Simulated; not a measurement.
SiN₂H₇Br: several calculations on one system

### Relaxation

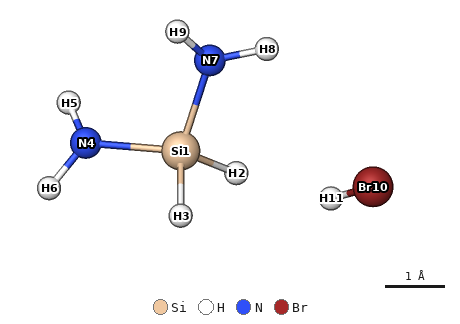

This is the input geometry for a relaxation of SiN2H7Br. The picture is a ball-and-stick view, seen at a tilt.

The run was meant to prepare an end point of a later path (reaction) calculation, from a guessed geometry; whether the relaxed structure still is that end point isn't judged here.

Method: RKS BHLYP-D4/def2-SVP.

The input:
```yaml
crystal:
  periodic: [false, false, false]
  atoms:
    - { symbol: Si, position_ang: [-0.197799, 0.071411, -0.047311] }
    - { symbol: H, position_ang: [-0.315821, -0.001884, 1.419663] }
    - { symbol: H, position_ang: [1.256017, 0.144679, -0.339279] }
    - { symbol: "N", position_ang: [-0.850812, 1.479416, -0.773378] }
    - { symbol: H, position_ang: [-1.834571, 1.685668, -0.739053] }
    - { symbol: H, position_ang: [-0.293879, 2.301094, -0.929817] }
    - { symbol: "N", position_ang: [-1.098859, -1.263426, -0.635437] }
    - { symbol: H, position_ang: [-1.028227, -2.159299, -0.181007] }
    - { symbol: H, position_ang: [-1.219728, -1.370471, -1.629357] }
    - { symbol: Br, position_ang: [1.415091, -2.62965, 1.532443] }
    - { symbol: H, position_ang: [0.741489, -1.398138, 2.046032] }
basis:
  gaussian: { orbitals: def2-SVP }
hamiltonian:
  xc: { name: BHLYP }
  dispersion: d4
relax:
  f_tol: 0.03
  max_steps: 50
output:
  orbitals: {}
```

Launched with:
```bash
dft run input.yaml --threads 4 --pin off --max-ram 5120MiB --backend cpu --events-out ev --progress --plain --runs-dir out
```

Where does the relaxation end?

Answer. The energy falls by 3.40 kcal/mol in 18 accepted moves (20 points after the start). The largest force component goes from 1.4 to 0.005 eV/Å. The line search rejected the trial steps at points 3, 10 of the run, counted from 0. The forces were under the threshold at step 15 (counted from 0), but the run went on from there. The largest move after the best rigid fit is that of Br10, 1.21 Å. By element the largest moves are Br 1.21 Å, H 0.80 Å, Si 0.37 Å, N 0.31 Å. Near-neighbour distances that change, for instance: Si1–Br10 3.520 → 4.226 Å, Br10–H11 1.495 → 1.420 Å, Si1–H2 1.474 → 1.496 Å. Bond angles that change, for instance: Si1–N7–H9 119.0° → 121.7°. The run took 39 s on 4 threads of Arm Neoverse V1, with other jobs on the host, peak memory 0.28 GiB.

Step by step:

```
step  E − E(0), kcal/mol  largest force component, eV/Å      note
   0                0.00                         1.3700          
   1               -2.63                         0.2974          
   2               -2.81                         0.0684          
   3               -1.81                         0.6688  rejected
   4               -2.93                         0.0514          
   5               -3.03                         0.0552          
   6               -3.10                         0.1425          
   7               -3.16                         0.1662          
   8               -3.23                         0.1793          
   9               -3.27                         0.1773          
  10               -3.27                         0.2544  rejected
  11               -3.32                         0.0779          
  12               -3.35                         0.0411          
  13               -3.36                         0.1249          
  14               -3.38                         0.0617          
  15               -3.39                         0.0101          
  16               -3.39                         0.0246          
  17               -3.40                         0.0726          
  18               -3.40                         0.0322          
  19               -3.40                         0.0092          
  20               -3.40                         0.0050
```

Final geometry:

```xyz
11

Si    0.0082    0.2121   -0.3187
H     0.3953    0.0317    1.1147
H     1.2654    0.5295   -1.0440
N    -1.0273    1.5286   -0.6687
H    -1.9676    1.5813   -0.3155
H    -0.6665    2.4290   -0.9323
N    -0.7952   -1.2479   -0.7032
H    -0.6085   -2.1046   -0.2096
H    -1.1855   -1.4122   -1.6156
Br    0.5807   -3.0469    2.3100
H     0.5739   -1.6412    2.1063
```

After the run, drawn alike:

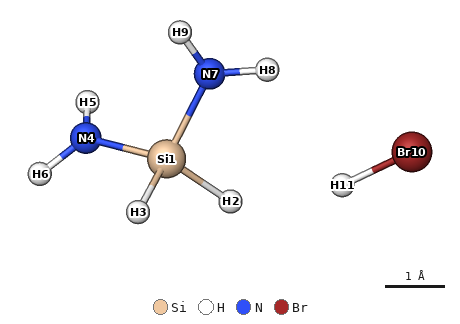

### Relaxation

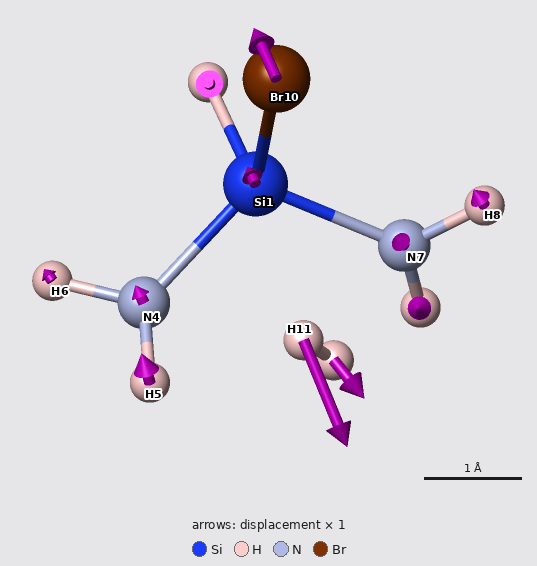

A relaxation of SiN2H7Br. The starting structure is drawn; purple arrows show the displacements, at their true length. The two geometries are superimposed by the best rigid fit.

The picture is a ball-and-stick view, seen from a free direction.

The run was meant to prepare an end point of a later path (reaction) calculation, from a guessed geometry; whether the relaxed structure still is that end point isn't judged here.

Method: RKS BHLYP-D4/def2-SVP.

Input file:
```yaml
crystal:
  periodic: [false, false, false]
  atoms:
    - { symbol: Si, position_ang: [0.306408, -0.358973, -0.56551] }
    - { symbol: H, position_ang: [-1.225116, -0.484729, 1.620204] }
    - { symbol: H, position_ang: [1.229731, -0.273844, -1.712286] }
    - { symbol: "N", position_ang: [-0.289776, 1.217506, -0.349] }
    - { symbol: H, position_ang: [-0.906903, 1.458042, 0.407544] }
    - { symbol: H, position_ang: [0.26586, 2.00226, -0.645555] }
    - { symbol: "N", position_ang: [-0.986802, -1.459863, -0.661506] }
    - { symbol: H, position_ang: [-0.897092, -2.424017, -0.394237] }
    - { symbol: H, position_ang: [-1.800572, -1.272082, -1.221712] }
    - { symbol: Br, position_ang: [1.641106, -1.200416, 1.099546] }
    - { symbol: H, position_ang: [-0.763944, -0.344485, 2.146011] }
basis:
  gaussian: { orbitals: def2-SVP }
hamiltonian:
  xc: { name: BHLYP }
  dispersion: d4
relax:
  f_tol: 0.03
  max_steps: 50
```

Command:
```bash
dft run input.yaml --threads 4 --pin off --max-ram 5120MiB --backend cpu --events-out ev --progress --plain --runs-dir out
```

Which element moves most?

Hydrogen: up to 1.21 Å, against 0.72 Å for bromine.

Describe the change and its energy.

The energy falls by 23.2 kJ/mol in 16 accepted moves (18 points after the start). The largest force component goes from 1.3 to 0.026 eV/Å. The line search rejected the trial steps at points 9, 11 of the run, counted from 0. The atom that moves furthest after the best rigid fit is H11 (1.21 Å). By element the largest moves are H 1.21 Å, Br 0.72 Å, Si 0.25 Å, N 0.22 Å. Some distances before and after: H2–H11 0.713 → 0.755 Å, Si1–Br10 2.294 → 2.253 Å, Si1–N7 1.701 → 1.707 Å. Cost: 38 s on 4 threads of Arm Neoverse V1 (shared host), peak memory 0.28 GiB.

Limits of the set-up: the start holds two separate molecules, 2.3 Å apart at their closest, whose relative position is a soft coordinate.

### Path

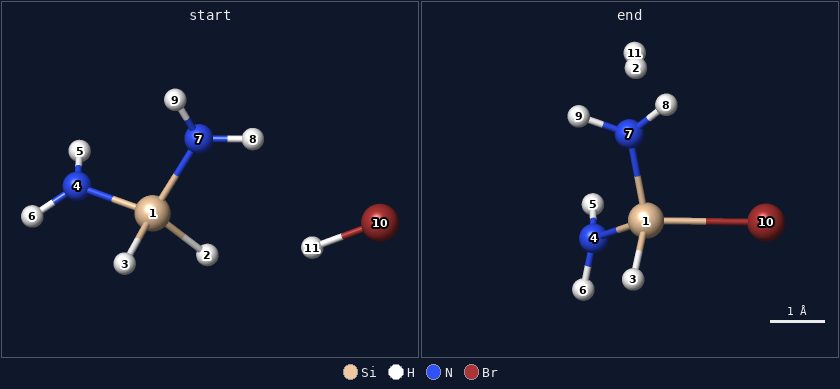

The two relaxed end points of a path for SiN2H7Br. Style: ball-and-stick. Shown at a tilt.

All numbers below come from RKS BHLYP-D4/def2-SVP.

Run with 9 movable images; climbing image; force threshold 0.05 eV/Å; iteration limit 60.

Start:
```xyz
11

Si    0.0016    0.2193   -0.3134
H     0.3856    0.0337    1.1201
H     1.2567    0.5619   -1.0309
N    -1.0528    1.5223   -0.6576
H    -1.9953    1.5575   -0.3079
H    -0.7051    2.4302   -0.9126
N    -0.7773   -1.2500   -0.7127
H    -0.5794   -2.1075   -0.2251
H    -1.1613   -1.4131   -1.6280
Br    0.6140   -3.0510    2.2922
H     0.5862   -1.6440    2.0993
```

End:
```xyz
11

Si    0.4825   -0.1026   -0.7145
H    -1.6365   -1.0883    1.7404
H     1.1048    0.2482   -2.0047
N    -0.4150    1.2566   -0.2268
H    -0.9476    1.2392    0.6279
H    -0.1081    2.1860   -0.4600
N    -0.5425   -1.4661   -0.6400
H    -0.1774   -2.3931   -0.5054
H    -1.4446   -1.4630   -1.0875
Br    2.2194   -0.6699    0.6033
H    -1.9623   -0.8875    2.3909
```

What barrier does the band find between them, and by what path?

The highest point, image 3, lies 1.18 eV above the start and 2.02 eV above the end; the end is at −0.84 eV relative to the start. Breaking: Br10–H11 (1.42 → 2.01 at the top → 4.55 Å), Si1–H2 (1.50 → 1.80 at the top → 3.39 Å). Forming: H2–H11 (1.95 → 0.84 at the top → 0.75 Å), Si1–Br10 (4.23 → 2.89 at the top → 2.25 Å). The band converged in 27 iterations. The largest component of the band force went from 25 to 0.038 eV/Å. The climbing image converged on the top of the path. Its vibrational analysis gives one imaginary mode (486i cm⁻¹), as a transition state must have.

Energies of the converged images:

| image | path (Å) | E (eV) |
| --- | --- | --- |
| 0 | 0.00 | 0.000 |
| 1 | 1.04 | 0.007 |
| 2 | 2.09 | 0.205 |
| 3 | 3.13 | 1.180 |
| 4 | 4.11 | 0.454 |
| 5 | 5.09 | -0.406 |
| 6 | 6.08 | -0.761 |
| 7 | 7.06 | -0.811 |
| 8 | 8.04 | -0.810 |
| 9 | 9.02 | -0.820 |
| 10 | 10.00 | -0.840 |

The geometry at the top of the path:

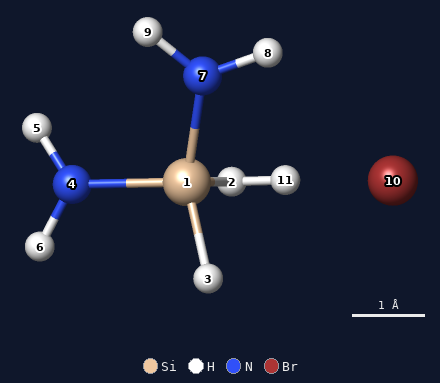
